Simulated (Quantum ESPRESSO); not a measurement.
# Bands of P along high-symmetry lines

A single layer of P with a hexagonal cell, 1.2 Å from its lowest to its highest nuclei, a = 3.283 Å in the plane. These bands were computed with PBE in Quantum ESPRESSO (a plane-wave cutoff of 490 eV). Dots are the computed points. Zero is the top of the valence band.

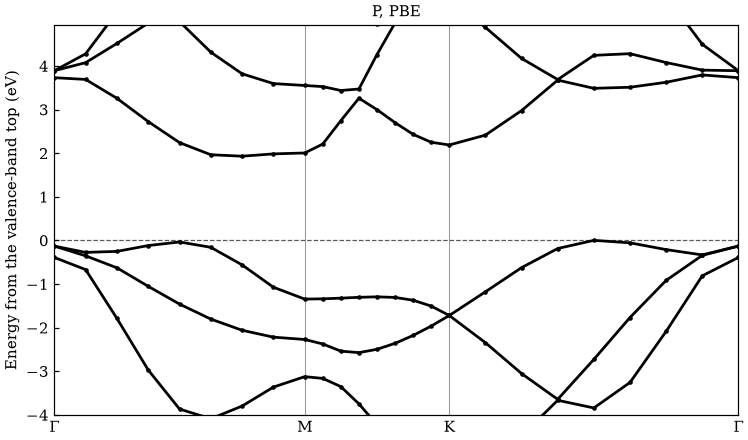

## Questions

1. Where on the path does the valence band peak?
2. Where does the lowest empty state lie?
3. Is the gap on this path direct, and how large is it?

## Answers

1. Between Γ and K (about 50 % of the way from Γ).
2. Between M and Γ (about 25 % of the way from M).
3. Indirect, 1.93 eV; the smallest vertical gap is 2.12 eV.

Gaps from PBE tend to fall short of measured ones, often by a third or more.

Wall times in the study that this comes from, which may hold more runs than are used here (Quantum ESPRESSO's pw.x, PBE, P, 2 atoms, cutoff 36 Ry), all on 8 MPI ranks of Arm Neoverse V2, shared host:

| run | k-mesh | wall time |
| --- | --- | --- |
| SCF | 12×12×1 | 2.4 s |
| bands at fixed density | – | 1.6 s |

Each time is that of one step. Some steps read the files of earlier runs, which need not all be listed here.

[This study's Quantum ESPRESSO runs used version 7.5.]
